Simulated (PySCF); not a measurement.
# C₂H₇NOSi: geometry relaxation

System: C₂H₇NOSi.
Method: PBE0-D3(BJ)/def2-SVPD geometry optimisation, gas phase (PySCF 2.14.0).

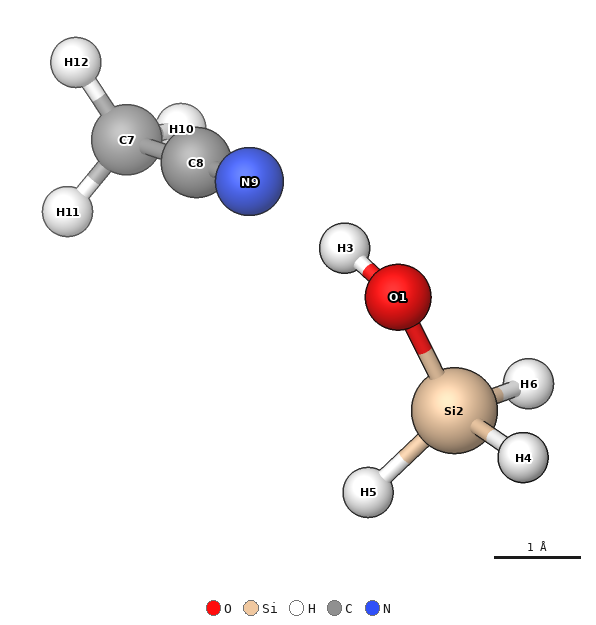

**Figure 1.** The structure as given in the input (ball-and-stick view, seen at a tilt; atoms are numbered from 1 in the order of the input). Bond lengths as drawn: C–C 1.44 Å, C–H 1.08 to 1.10 Å, C–N 1.12 Å, H–O 0.98 Å, H–Si 1.46 to 1.48 Å and O–Si 1.59 Å.

Input:
```
{"job": {"xc": "PBE0", "basis": "def2-SVPD", "d3": "d3bj", "grid": 2, "kind": "geom", "shake": 0.01}, "charge": 0, "multiplicity": 1, "parts": [{"atoms": "0-5", "charge": 0, "multiplicity": 1}, {"atoms": "6-11", "charge": 0, "multiplicity": 1}]}
O     -0.931793    -0.062527    -0.700562
Si     0.397638     0.084322     0.157023
H     -1.680927    -0.642583    -0.462791
H      1.187174     1.114826    -0.558294
H      0.118669     0.484322     1.531838
H      1.127638    -1.179286     0.196899
C     -3.971902    -3.479652     1.985212
C     -3.326577    -2.579259     1.060981
N     -2.827212    -1.865818     0.357015
H     -3.381149    -4.380939     2.102204
H     -4.088375    -2.992671     2.962888
H     -4.963690    -3.743593     1.618833
```

The first line tells a small driver script what to run in PySCF; the rest is the geometry in Å.

Launch command:
```bash
OMP_NUM_THREADS=1 python <driver script> task.json out
```

Log:
```
step   0  E = -499.30397724  max force = 0.059660
step   1  E = -499.31264940  max force = 0.004698
step   2  E = -499.31278648  max force = 0.001589
step   3  E = -499.31280537  max force = 0.000668
step   4  E = -499.31281524  max force = 0.000368
optimisation converged
```

Trajectory as extended XYZ (Å, eV, eV/Å), 5 frames, from step=0 to step=4:
```
12
Properties=species:S:1:pos:R:3:forces:R:3 step=0 energy=-13586.75327
O    -0.9318   -0.0625   -0.7006   -2.6377  -0.3031  -1.5193
Si    0.3976    0.0843    0.1570    1.5666   0.3936   0.5021
H    -1.6809   -0.6426   -0.4628    0.3569   0.1175   0.0541
H     1.1872    1.1148   -0.5583    0.2539   0.1350   0.0857
H     0.1187    0.4843    1.5318   -0.0275   0.2786   0.7618
H     1.1276   -1.1793    0.1969    0.5323  -0.6021   0.1028
C    -3.9719   -3.4796    1.9852   -0.1926   0.2979   0.2194
C    -3.3266   -2.5793    1.0610   -2.0718  -2.8586   2.8992
N    -2.8272   -1.8658    0.3570    2.1586   3.0678  -3.0534
H    -3.3811   -4.3809    2.1022    0.2475  -0.4118   0.0724
H    -4.0884   -2.9927    2.9629    0.0554  -0.0090   0.0011
H    -4.9637   -3.7436    1.6188   -0.2415  -0.1060  -0.1259
12
Properties=species:S:1:pos:R:3:forces:R:3 step=1 energy=-13586.98925
O    -1.0123   -0.0015   -0.8421   -0.0173   0.0930  -0.1690
Si    0.3900    0.1590    0.0283    0.2416   0.0389   0.1870
H    -1.6584   -0.6323   -0.4929   -0.1488  -0.1003   0.0537
H     1.2327    1.1986   -0.6305   -0.0756  -0.0184  -0.0532
H     0.1271    0.5891    1.4394   -0.0156  -0.0112  -0.0002
H     1.1693   -1.1187    0.0892   -0.0151  -0.0140  -0.0104
C    -3.9706   -3.5338    2.0745   -0.0360  -0.1159   0.0297
C    -3.3148   -2.6191    1.1645   -0.0844  -0.1023   0.1169
N    -2.7891   -1.8859    0.4491    0.1708   0.1863  -0.1797
H    -3.3714   -4.4485    2.1866   -0.0158   0.0316  -0.0046
H    -4.0879   -3.0622    3.0583   -0.0053   0.0097   0.0283
H    -4.9623   -3.8043    1.6881    0.0017   0.0026   0.0015
12
Properties=species:S:1:pos:R:3:forces:R:3 step=2 energy=-13586.99298
O    -1.0162   -0.0039   -0.8377   -0.0559   0.0053  -0.0556
Si    0.3890    0.1550    0.0355    0.0817   0.0161   0.0587
H    -1.6723   -0.6307   -0.4903    0.0078  -0.0017   0.0152
H     1.2135    1.1935   -0.6439   -0.0196  -0.0014  -0.0210
H     0.1283    0.5887    1.4458   -0.0042  -0.0120  -0.0023
H     1.1680   -1.1234    0.0920   -0.0112  -0.0026   0.0028
C    -3.9691   -3.5319    2.0706   -0.0007  -0.0143   0.0033
C    -3.3015   -2.6152    1.1660   -0.0179  -0.0115   0.0252
N    -2.7642   -1.8826    0.4555    0.0113   0.0041  -0.0052
H    -3.3735   -4.4476    2.1836    0.0028   0.0026  -0.0046
H    -4.0900   -3.0630    3.0564    0.0002   0.0036  -0.0052
H    -4.9598   -3.7986    1.6792    0.0057   0.0118  -0.0112
12
Properties=species:S:1:pos:R:3:forces:R:3 step=3 energy=-13586.99349
O    -1.0173   -0.0032   -0.8368   -0.0343  -0.0039  -0.0170
Si    0.3902    0.1563    0.0358    0.0195   0.0046   0.0085
H    -1.6720   -0.6296   -0.4851    0.0162   0.0055   0.0054
H     1.2070    1.1941   -0.6531    0.0002   0.0011  -0.0034
H     0.1300    0.5891    1.4462    0.0024  -0.0026  -0.0011
H     1.1667   -1.1234    0.0918   -0.0012   0.0012   0.0030
C    -3.9699   -3.5334    2.0699    0.0004   0.0007   0.0008
C    -3.2980   -2.6155    1.1703    0.0140   0.0172  -0.0074
N    -2.7566   -1.8825    0.4628   -0.0118  -0.0185   0.0195
H    -3.3755   -4.4499    2.1820   -0.0010  -0.0030  -0.0010
H    -4.0933   -3.0659    3.0560   -0.0029  -0.0037  -0.0029
H    -4.9592   -3.7958    1.6727   -0.0012   0.0013  -0.0043
12
Properties=species:S:1:pos:R:3:forces:R:3 step=4 energy=-13586.99376
O    -1.0194   -0.0019   -0.8365    0.0003  -0.0001   0.0065
Si    0.3914    0.1591    0.0333   -0.0189  -0.0044  -0.0161
H    -1.6704   -0.6288   -0.4792    0.0073   0.0022   0.0021
H     1.2039    1.1962   -0.6615    0.0070   0.0016   0.0037
H     0.1336    0.5913    1.4441    0.0045   0.0055  -0.0008
H     1.1665   -1.1213    0.0900    0.0043   0.0027  -0.0009
C    -3.9719   -3.5362    2.0694    0.0001   0.0067  -0.0033
C    -3.2944   -2.6158    1.1767    0.0156   0.0127  -0.0075
N    -2.7487   -1.8819    0.4736   -0.0107  -0.0136   0.0162
H    -3.3795   -4.4541    2.1804   -0.0029  -0.0046   0.0004
H    -4.0992   -3.0720    3.0565   -0.0041  -0.0056   0.0007
H    -4.9597   -3.7944    1.6658   -0.0025  -0.0031  -0.0010
```

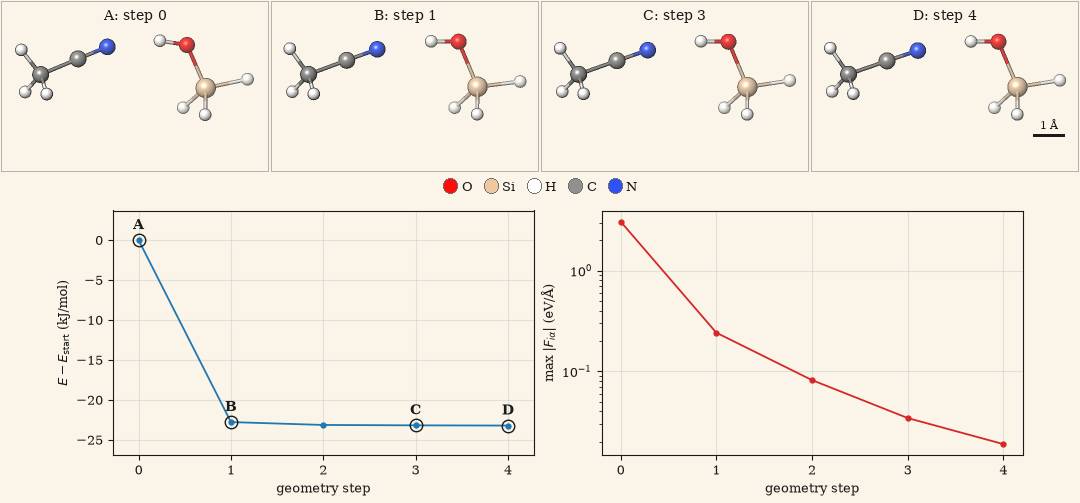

**Figure 2.** Frames of the relaxation (ball-and-stick view, seen at a tilt) above the curves, on which the letters mark them (steps are counted from 0).

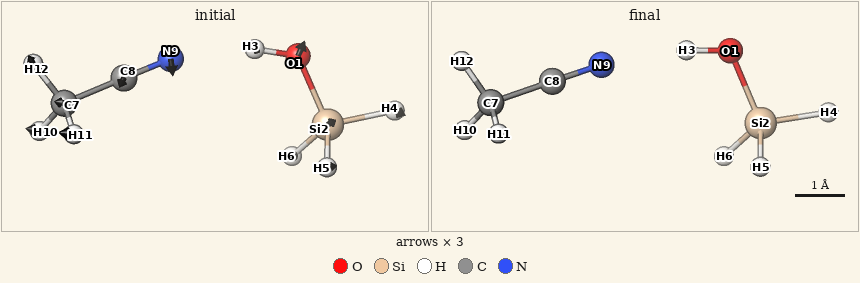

**Figure 3.** Before (left) and after (right) the relaxation, at one scale (ball-and-stick view, seen at a tilt). The black arrows give the displacements, magnified 3 times. The largest moves after the best rigid fit, 0.12 Å, are those of O1, N9 and H11. By element the largest moves are N 0.12 Å, H 0.12 Å, O 0.12 Å, C 0.08 Å, Si 0.07 Å. Among the contacts that change: O1–Si2 1.589 → 1.665 Å, Si2–H5 1.459 → 1.498 Å, C8–N9 1.120 → 1.154 Å, C7–H10 1.084 → 1.098 Å. Among the angles that change: Si2–O1–H3 124.4° → 116.0°, O1–Si2–H4 104.4° → 106.6°, H4–Si2–H5 111.5° → 109.4°. Over 4 geometry steps the energy falls by 23.2 kJ/mol. The largest force component goes from 3.1 to 0.019 eV/Å. (Atoms are counted from 1 in the order of the input.)

Results in brief:

- outcome: converged
- total energy: −499.312815 hartree
- dipole moment: 6.60 D
- point group: C1
- hardware: 1 CPU thread, shared host
- wall time: 63 s
- peak memory: 0.82 GiB
